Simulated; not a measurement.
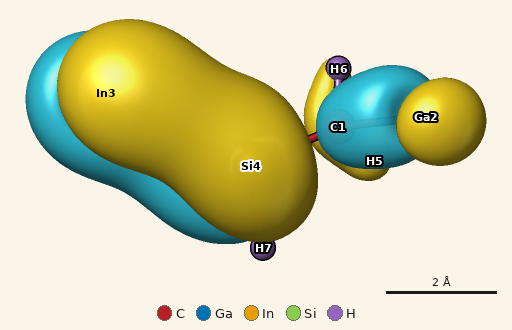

*CH$_{3}$GaInSi (charge +1). The LUMO at ±0.08 Å⁻³ᐟ² (yellow and cyan are the two phases), seen across its widest extent.*

Geometry: B3LYP-D3(BJ)/def2-SVP; core potentials replace the inner electrons of In.

All numbers below come from isolated molecule in a Gaussian basis; Kohn-Sham density functional theory, functional PBE0.

```xyz
7

C    -1.7154    0.1279    0.3860
Ga    0.0787   -1.1626   -0.0079
In   -1.4721    4.4932   -0.2828
Si   -1.4978    1.7700    1.0783
H    -2.1228   -0.6481    1.0595
H    -2.1244    0.0513   -0.6352
H    -1.2769    1.5597    2.5554
```

Q: What is the character of this orbital?

A: It lies mainly on Si4 (about 40 %), In3 (about 40 %), Ga2 (about 10 %) and C1 (about 5 %). Its energy is −6.59 eV.

The run behind this (7 atoms in its input) took 10 s (wall time) on 2 threads of Intel Xeon Platinum 8259CL (Skylake/Cascade Lake). The host was shared, so the time is rough. The program was a development build.
